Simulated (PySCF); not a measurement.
# C4H6 (methylenecyclopropane): what the fields show

Input

```
{"job": {"kind": "uv", "xc": "PBE0", "basis": "def2-SVPD", "nstates": 6, "ntriplets": 2}, "charge": 0, "multiplicity": 1}
C      1.599880    -0.485201    -0.033406
C      0.349550    -0.104480    -0.008965
C     -1.068907    -0.466072    -0.029026
C     -0.627659     0.983596     0.057253
H      2.410463     0.224866     0.009667
H      1.873438    -1.526448    -0.097076
H     -1.499761    -0.925096     0.849795
H     -1.503442    -0.817369    -0.954456
H     -0.763228     1.614428    -0.810274
H     -0.761452     1.506428     0.993960
```

Command:

```sh
OMP_NUM_THREADS=1 python probes_run.py task.json out
```

Geometry: GFN2-xTB.

Level of theory: PBE0/def2-SVPD, SCF density, gas phase in PySCF.

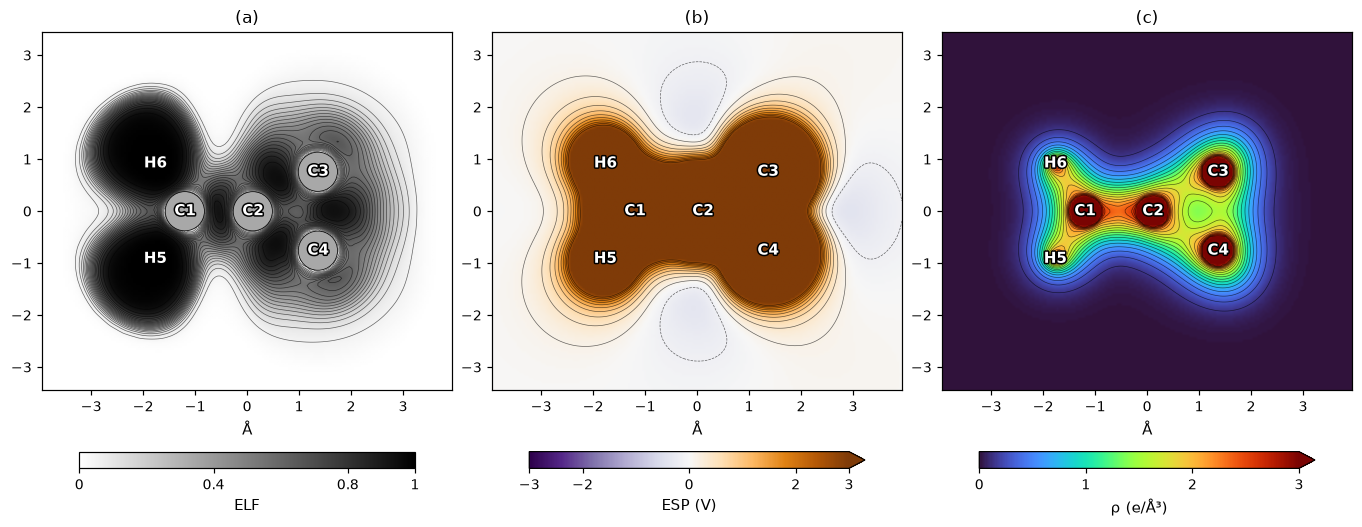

Figure 1. (a) ELF; (b) molecular electrostatic potential; (c) total electron density on the plane of atoms C2, C1 and H6. Grey discs cover the atomic cores in the ELF map.

**Interpret the plot.**

The section cuts through C and H sites.
C–C (1.31 Å): the density is about 2.3 e/Å³ at the midpoint; the ELF peaks at about 0.90 between the atoms: a short, multiple covalent bond.
C–H (1.08 Å): ρ at the midpoint is about 2 e/Å³; the ELF climbs to about 1 towards the hydrogen, as it does in any bond to H: a covalent bond by its length.
C–C (1.46 Å): the density is about 1.7 e/Å³ at the midpoint; the ELF peaks at about 0.90 between the atoms, as expected for a shared electron pair.
In this plane, outside the dense part of the molecule, the potential is most negative (−0.4 V) near C3 and C4.

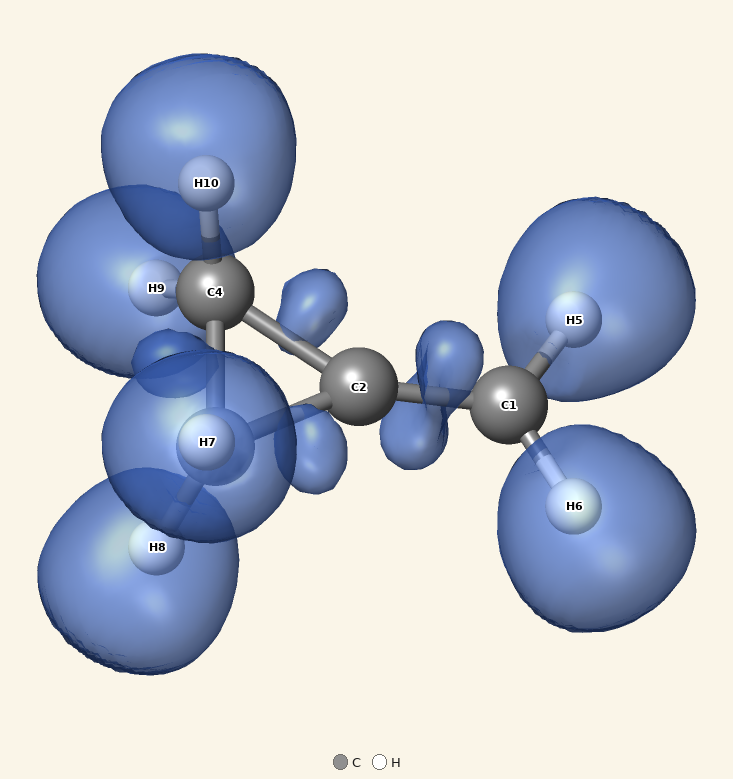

Figure 2. Isosurface of the electron localisation function at 0.85 (blue), seen at a tilt. Core shells and regions of very low density are left out.

**Describe the localisation domains.**

The surface consists of four regions between bonded C–C atoms (shared pairs) and six regions around hydrogen nuclei.

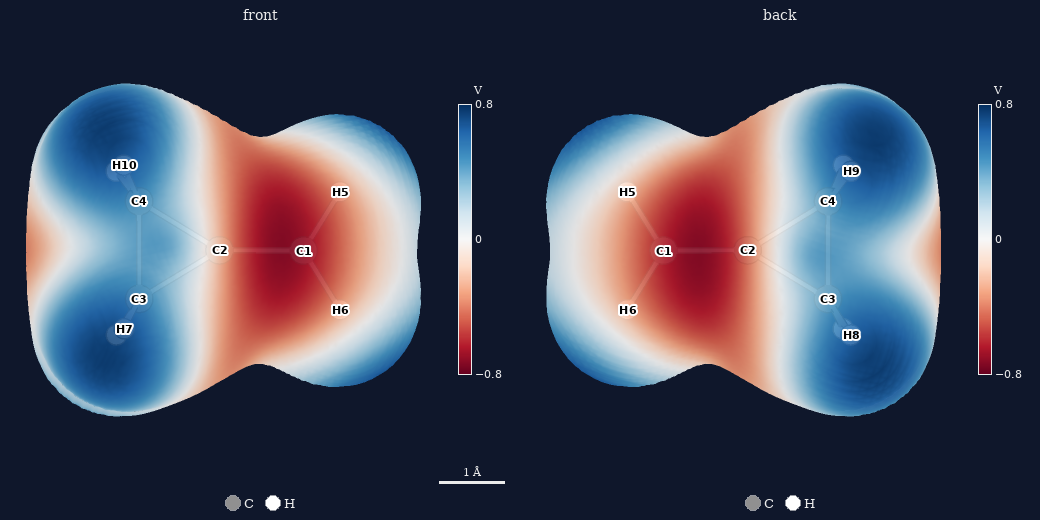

Figure 3. The molecular electrostatic potential painted on the density surface at 0.002 e/bohr³, seen from the front and from behind; the colour scale runs from red (negative) to blue (positive).

**Which sites attract a positive test charge, and which a negative one?**

A positive charge is drawn to the negative regions and a negative charge to the positive ones. The most negative region (about −0.7 V) lies over the π face of C1 and C2, the most positive (about +0.8 V) over H7, H8, H9 and H10.

**What dipole moment does the calculation give?**

Its dipole moment is 0.44 D.

The TDDFT PBE0/def2-SVPD run behind this (10 atoms in its input) took 41 s of wall time on one thread of Intel Xeon at 2.5 GHz, with a peak memory of 0.56 GiB. The host was shared with other jobs, which can slow a run.
